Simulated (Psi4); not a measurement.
# C4H6 (2-butyne) at SVWN5/cc-pVDZ

Aim: the energy change on altering one bond length of C4H6 (2-butyne) at SVWN5/cc-pVDZ, from 2 runs. Input form: a Python script.

The results are computed with Psi4 1.11.

2 further runs of the same task are left out: 2 set aside as unsound or not needed.

### Step 1. The molecule

C4H6 has 10 atoms, charge 0, and is taken as a singlet. SMILES: `CC#CC`. Geometry: relaxed at PBE0-D4/def2-TZVP.

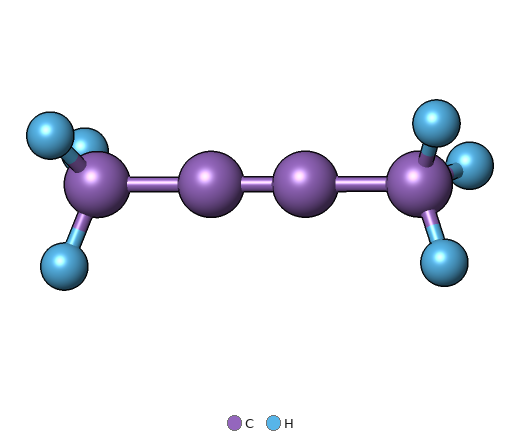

Viewed from a chosen angle; carbon purple, hydrogen blue.

### Step 2. Energy and gradient at SVWN5/cc-pVDZ

The input, c4h6.py:

```python
import psi4

psi4.set_memory('1600 MB')
psi4.set_num_threads(1)
psi4.core.set_output_file('run.log', False)

mol = psi4.geometry("""
C     -0.988400     1.211300    -1.318100
C     -0.283900     0.351000    -0.385600
C      0.299800    -0.361500     0.386500
C      1.005100    -1.221500     1.318700
H     -1.555600     0.623200    -2.044200
H     -1.691300     1.865400    -0.795800
H     -0.291300     1.844700    -1.872600
H      2.083000    -1.195200     1.139600
H      0.830200    -0.909200     2.351500
H      0.675500    -2.259300     1.223000
symmetry c1
""")

options = {'basis': 'cc-pVDZ', 'puream': True, 'e_convergence': 1e-09, 'd_convergence': 1e-08, 'scf_type': 'pk', 'dft_radial_points': 99, 'dft_spherical_points': 590}
psi4.set_options(options)

energy_value, wavefunction = psi4.gradient("scf", dft_functional={"name": "SVWN5", "x_functionals": {"LDA_X": {}}, "c_functionals": {"LDA_C_VWN": {}}}, return_wfn=True)
print('gradient / Eh bohr^-1')
print(energy_value.np.round(6))
print(f'energy = {wavefunction.energy():.10f} Eh')
```

Command:

```console
python c4h6.py
```

run.log:

```text
[...]
  Running in c1 symmetry.
[...]
  Nuclear repulsion =  100.368215738223157
[...]
  Multiplicity = 1
[...]
  Nalpha       = 15
  Nbeta        = 15
[...]
    Number of basis functions: 86
[...]
   @RKS iter   1:  -153.96076965460281   -2.28338e-02   1.10129e-02 DIIS/ADIIS
[...]
   @RKS iter  10:  -154.49206384320422   -1.03455e-11   6.11916e-09 DIIS
[...]
    Orbital Energies [Eh]
    ---------------------
    Doubly Occupied:
       1A     -9.790613     2A     -9.790580     3A     -9.765939
       4A     -9.763785     5A     -0.701974     6A     -0.669554
       7A     -0.593572     8A     -0.426552     9A     -0.386176
      10A     -0.381705    11A     -0.381689    12A     -0.369221
      13A     -0.369203    14A     -0.213277    15A     -0.213274
[...]
  @RKS Final Energy:  -154.49206384320422
   => Energetics <=
    Nuclear Repulsion Energy =            100.3682157382231566
    One-Electron Energy =                -406.7724513931844967
    Two-Electron Energy =                 174.2914982360561851
    DFT Exchange-Correlation Energy =     -22.3793264242990873
    Empirical Dispersion Energy =           0.0000000000000000
    VV10 Nonlocal Energy =                  0.0000000000000000
    Total Energy =                       -154.4920638432042210
[...]
 Multipole Moments:
 ------------------------------------------------------------------------------------
     Multipole            Electronic (a.u.)      Nuclear  (a.u.)        Total (a.u.)
 ------------------------------------------------------------------------------------
 L = 1.  Multiply by 2.5417464519 to convert [e a0] to [Debye]
 Dipole X            :         -0.0010292            0.0013321            0.0003030
 Dipole Y            :         -0.0004145            0.0005412            0.0001267
 Dipole Z            :          0.0004972           -0.0006244           -0.0001272
 Magnitude           :                                                    0.0003522
[...]
  -Total Gradient:
     Atom            X                  Y                   Z
    ------   -----------------  -----------------  -----------------
       1       -0.008611373076     0.010614797167    -0.011463914886
       2        0.021110514180    -0.025785677452     0.027946906452
       3       -0.021140755139     0.025775823470    -0.027946518976
       4        0.008727884163    -0.010553957152     0.011440675811
       5        0.006587178993     0.005922631990     0.008445759441
       6        0.008075476693    -0.007638727222    -0.005180457060
       7       -0.007240954885    -0.007421544147     0.006601165632
       8       -0.012200146192     0.000205235824     0.001429711114
       9        0.001511438087    -0.002914772708    -0.011789039241
      10        0.003180800950     0.011796205958     0.000515819840
[...]
```

Standard output:

```text
gradient / Eh bohr^-1
[[-0.008611  0.010615 -0.011464]
 [ 0.021111 -0.025786  0.027947]
 [-0.021141  0.025776 -0.027947]
 [ 0.008728 -0.010554  0.011441]
 [ 0.006587  0.005923  0.008446]
 [ 0.008075 -0.007639 -0.00518 ]
 [-0.007241 -0.007422  0.006601]
 [-0.0122    0.000205  0.00143 ]
 [ 0.001511 -0.002915 -0.011789]
 [ 0.003181  0.011796  0.000516]]
energy = -154.4920638432 Eh
```

It took 39 s on 1 thread of Intel Xeon Platinum 8259CL at 2.50GHz (Skylake/Cascade Lake), shared host; peak memory 0.65 GiB.

### Step 3. The distorted shape

The input, run.py:

```python
import psi4

psi4.set_memory(1600000000)
psi4.set_num_threads(1)
psi4.core.set_output_file('c4h6.out', False)

m = psi4.geometry("""
C     -1.833776     2.243631    -2.437069
C     -0.283900     0.351000    -0.385600
C      0.299800    -0.361500     0.386500
C      1.005100    -1.221500     1.318700
H     -2.400976     1.655531    -3.163169
H     -2.536676     2.897731    -1.914769
H     -1.136676     2.877031    -2.991569
H      2.083000    -1.195200     1.139600
H      0.830200    -0.909200     2.351500
H      0.675500    -2.259300     1.223000
symmetry c1
no_reorient
no_com
""")

options = {'basis': 'cc-pVDZ', 'puream': True, 'e_convergence': 1e-09, 'd_convergence': 1e-08, 'scf_type': 'pk', 'dft_radial_points': 99, 'dft_spherical_points': 590}
psi4.set_options(options)

e, wfn = psi4.gradient('scf', dft_functional={"name": "SVWN5", "x_functionals": {"LDA_X": {}}, "c_functionals": {"LDA_C_VWN": {}}}, return_wfn=True)
psi4.oeprop(wfn, 'LOWDIN_CHARGES', 'MAYER_INDICES', 'MULLIKEN_CHARGES')
print('gradient / Eh bohr^-1')
print(e.np.round(6))
print(f'energy = {wfn.energy():.10f} Eh')
for k, v in sorted(psi4.core.scalar_variables().items()):
    print(f'{k:45s} {v:18.10f}')
```

Command:

```console
python run.py
```

c4h6.out, shortened:

```text
[...]
  Running in c1 symmetry.
[...]
  Nuclear repulsion =   84.645854054160026
[...]
  Multiplicity = 1
[...]
  Nalpha       = 15
  Nbeta        = 15
[...]
    Number of basis functions: 86
[...]
   @RKS iter   1:  -153.61422905726968   -1.87005e-01   1.06616e-02 DIIS/ADIIS
[...]
   @RKS iter  21:  -154.25079497253199   -4.68958e-12   2.13339e-09 DIIS
[...]
  @RKS Final Energy:  -154.25079497253199
   => Energetics <=
    Nuclear Repulsion Energy =             84.6458540541600257
    One-Electron Energy =                -375.1510112476411791
    Two-Electron Energy =                 158.3937176011225461
    DFT Exchange-Correlation Energy =     -22.1393553801733702
    Empirical Dispersion Energy =           0.0000000000000000
    VV10 Nonlocal Energy =                  0.0000000000000000
    Total Energy =                       -154.2507949725319918
[...]
 Multipole Moments:
 ------------------------------------------------------------------------------------
     Multipole            Electronic (a.u.)      Nuclear  (a.u.)        Total (a.u.)
 ------------------------------------------------------------------------------------
 L = 1.  Multiply by 2.5417464519 to convert [e a0] to [Debye]
 Dipole X            :         13.4834059          -13.9127004           -0.4292946
 Dipole Y            :        -16.7406263           17.2652541            0.5246278
 Dipole Z            :         18.4423168          -19.0110625           -0.5687457
 Magnitude           :                                                    0.8848728
[...]
  -Total Gradient:
     Atom            X                  Y                   Z
    ------   -----------------  -----------------  -----------------
       1        0.008094655387    -0.009794117884     0.010663370312
       2        0.041437024500    -0.050581946089     0.054817927283
       3       -0.024865131064     0.030326896216    -0.032868509156
       4        0.007232865751    -0.008738785849     0.009470073626
       5       -0.001622347208     0.024924685188    -0.002585596390
       6        0.000825939055     0.002649364308    -0.024970778125
       7       -0.024315019918     0.003004429287    -0.005634015515
       8       -0.012031013019    -0.000104467314     0.001782602090
       9        0.001777332286    -0.003253114356    -0.011534132939
      10        0.003465767744     0.011567087173     0.000859180834
[...]
  Mulliken Charges: (a.u.)
[...]
```

On the terminal:

```text
gradient / Eh bohr^-1
[[ 0.008095 -0.009794  0.010663]
 [ 0.041437 -0.050582  0.054818]
 [-0.024865  0.030327 -0.032869]
 [ 0.007233 -0.008739  0.00947 ]
 [-0.001622  0.024925 -0.002586]
 [ 0.000826  0.002649 -0.024971]
 [-0.024315  0.003004 -0.005634]
 [-0.012031 -0.000104  0.001783]
 [ 0.001777 -0.003253 -0.011534]
 [ 0.003466  0.011567  0.000859]]
energy = -154.2507949725 Eh
CURRENT ENERGY                                   -154.2507949725
CURRENT REFERENCE ENERGY                         -154.2507949725
DD SOLVATION ENERGY                                 0.0000000000
DFT FUNCTIONAL TOTAL ENERGY                      -154.2507949725
DFT TOTAL ENERGY                                 -154.2507949725
DFT VV10 ENERGY                                     0.0000000000
DFT XC ENERGY                                     -22.1393553802
GRID ELECTRONS ALPHA                               15.0000000612
GRID ELECTRONS BETA                                15.0000000612
GRID ELECTRONS TOTAL                               30.0000001224
NUCLEAR REPULSION ENERGY                           84.6458540542
ONE-ELECTRON ENERGY                              -375.1510112476
PCM POLARIZATION ENERGY                             0.0000000000
PE ENERGY                                           0.0000000000
SCF ITERATION ENERGY                             -154.2507949725
SCF ITERATIONS                                     21.0000000000
SCF TOTAL ENERGY                                 -154.2507949725
TWO-ELECTRON ENERGY                               158.3937176011
XC GRID RADIAL POINTS                              99.0000000000
XC GRID SPHERICAL POINTS                          590.0000000000
XC GRID TOTAL POINTS                           556042.0000000000
```

Wall time 27 s (1 thread of Intel Xeon Platinum 8259CL at 2.50GHz (Skylake/Cascade Lake), shared host); peak memory 0.62 GiB.

### Step 4. Summary of results

At SVWN5/cc-pVDZ:

| quantity | value |
| --- | --- |
| first shape: total energy | -154.49206 Eh |
| first shape: dipole moment | 0.00 D |
| first shape: HOMO energy | -5.80 eV |
| first shape: LUMO energy | 0.77 eV |
| first shape: HOMO–LUMO gap | 6.57 eV |
| first shape: largest force on an atom | 2.237 eV/Å |
| distorted shape: total energy | -154.25079 Eh |
| distorted shape: dipole moment | 2.25 D |
| distorted shape: HOMO energy | -5.79 eV |
| distorted shape: LUMO energy | -5.64 eV |
| distorted shape: HOMO–LUMO gap | 0.14 eV |
| distorted shape: largest force on an atom | 4.388 eV/Å |
| energy change with the C1–C2 bond stretched from 1.451 to 3.193 Å | 6.565 eV |

What this shows: One bond (distorted shape) is far stretched, which a spin-restricted single reference describes badly; a broken-symmetry solution may lie lower. With the C1–C2 bond stretched from 1.451 to 3.193 Å the energy rises by 6.57 eV (633 kJ/mol). The first shape isn't relaxed at this level, so the change isn't measured from a minimum. A restricted reference can't describe the breaking bond well at this length. The largest force (first shape) is 2.24 eV/Å: the shape isn't a stationary point for this species at this level. Mulliken charges (distorted shape) run from -0.55 on C2 to +0.15 on C3; they depend strongly on the basis.
